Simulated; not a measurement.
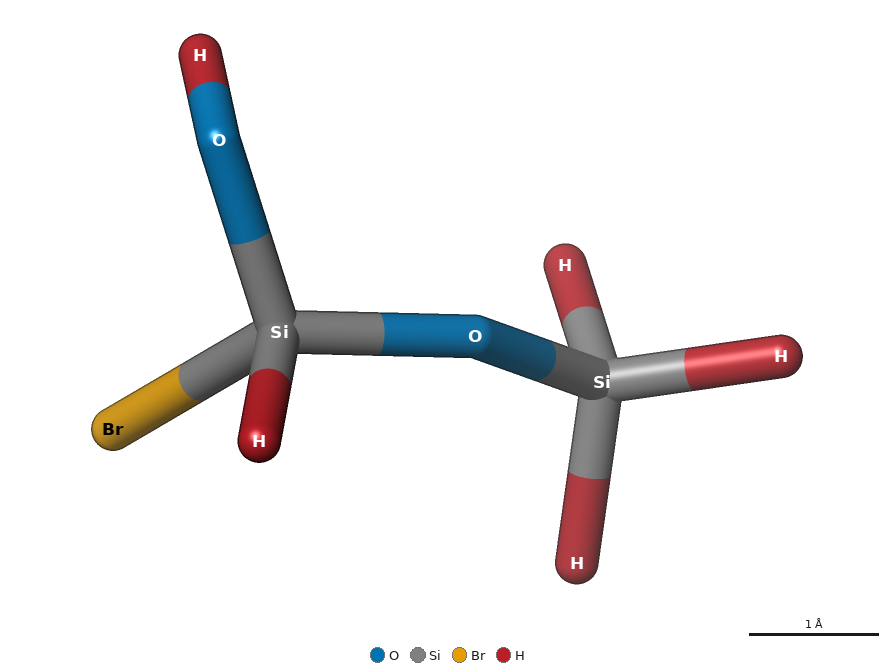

Starting geometry of the run.

Input:

```yaml
crystal:
  periodic: [false, false, false]
  atoms:
    - {symbol: O, position_ang: [-0.307638, 0.006453, 2.457376]}
    - {symbol: Si, position_ang: [-0.865615, 0.333840, 0.968709]}
    - {symbol: Br, position_ang: [-0.411056, 2.449417, 0.438963]}
    - {symbol: O, position_ang: [-0.196780, -0.604512, -0.163980]}
    - {symbol: Si, position_ang: [0.699084, -0.638268, -1.543278]}
    - {symbol: H, position_ang: [0.591389, 0.249151, 2.685099]}
    - {symbol: H, position_ang: [-2.319730, 0.138789, 1.008653]}
    - {symbol: H, position_ang: [2.067090, -0.131065, -1.269467]}
    - {symbol: H, position_ang: [0.058468, 0.194688, -2.590200]}
    - {symbol: H, position_ang: [0.767885, -2.049692, -1.988874]}
basis:
  gaussian: {orbitals: "6-31G*"}
hamiltonian: {xc: {name: PBE}, dispersion: d4}
md: {timestep: 0.5 fs, n_steps: 50, ensemble: nvt_nose_hoover, temperature: 700, initial_velocities: maxwell_boltzmann, seed: 704}
```

It was started with:

```sh
dft run in.yaml --threads 4 --pin off --events-out ev --progress --plain --max-ram 10444MiB
```

Result (its end):

```
mean field -89948.86199050 eV, -3305.5597086225 hartree, gradient 2.2e-5 eV, S^2 0.000000; 1 other end points of the search recorded, 0 dependent functions left out
the calculation of the forces begins
reference -89948.86203165 eV, -3305.5597101346 hartree; 42, 42 occupied and 71, 71 virtual orbitals, 1260 factors
md step    50: t =    25.00 fs  T =   584.0 K  F+E_penalty+E_count = -89949.13253994 eV  E_kin = 0.603871 eV  conserved = -89948.53564434 eV  (30 SCF iters, 3 dispersion substeps)
Total energy: -89949.13258109 eV, -3305.5696526431 hartree
Atom 0 at    -0.255017     0.195708     2.537331 Å, force    -2.264597    -1.869713    -1.238356 eV/Å
Atom 1 at    -0.870494     0.312554     0.966830 Å, force     0.383916    -0.660534     0.202498 eV/Å
Atom 2 at    -0.426144     2.438362     0.461367 Å, force    -0.043905     0.426272    -0.292754 eV/Å
Atom 3 at    -0.274814    -0.683721    -0.239858 Å, force     0.272148     0.550318     0.164011 eV/Å
Atom 4 at     0.754964    -0.659039    -1.604262 Å, force    -0.436257    -0.361099     0.660851 eV/Å
Atom 5 at     0.477524     0.759598     2.644148 Å, force     2.129534     1.547132     0.467842 eV/Å
Atom 6 at    -2.309190    -0.012944     1.037559 Å, force    -0.127063     0.098853     0.100567 eV/Å
Atom 7 at     2.105484    -1.147593    -1.198151 Å, force     0.098534    -0.094067     0.003925 eV/Å
Atom 8 at     0.927017     0.723351    -2.131480 Å, force    -0.131002     0.101839    -0.148263 eV/Å
Atom 9 at     0.142678    -1.619035    -2.596003 Å, force     0.118692     0.261000     0.079677 eV/Å
Dipole moment:     0.231348    -0.026223    -0.168446 e Å
```

The calculation finished and met its thresholds.

Cost: the run behind this (10 atoms in its input) took 57 s (wall time) on 4 threads of AMD EPYC 7B13. The host was shared with other jobs. The program was a development build.
